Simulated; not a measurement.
# Structure: Puckered SnSe monolayer

Puckered SnSe monolayer; a = 4.504 Å and b = 4.267 Å in the plane. The picture shows the structure after relaxing cell and atoms with PBE with D3(BJ) dispersion.

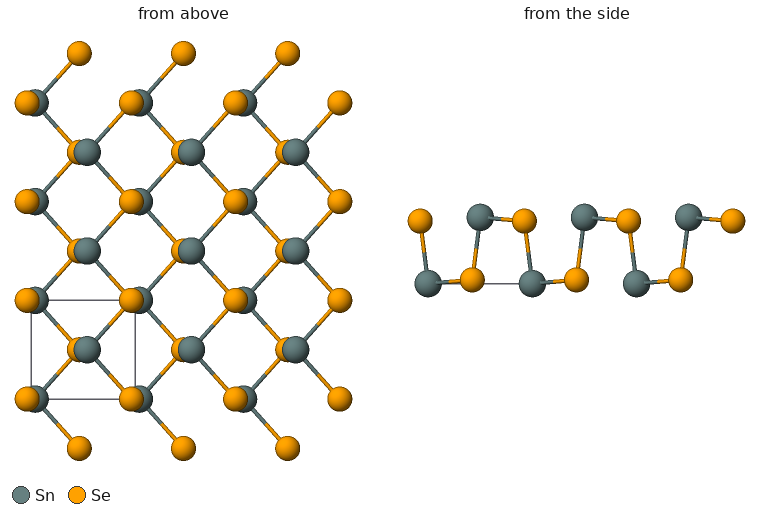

From bottom to top the planes hold Sn and Se, Sn and Se, and the layer measures 2.86 Å from the lowest to the highest nuclei. Each Sn has three Se neighbours, 2.73–2.87 Å away.

The run (cell relaxation, PBE-D3(BJ), SnSe, 4 atoms, k-mesh 8×8×1, cutoff 420 eV) took 3.5 min on 2 threads of Arm Neoverse V1, shared host.
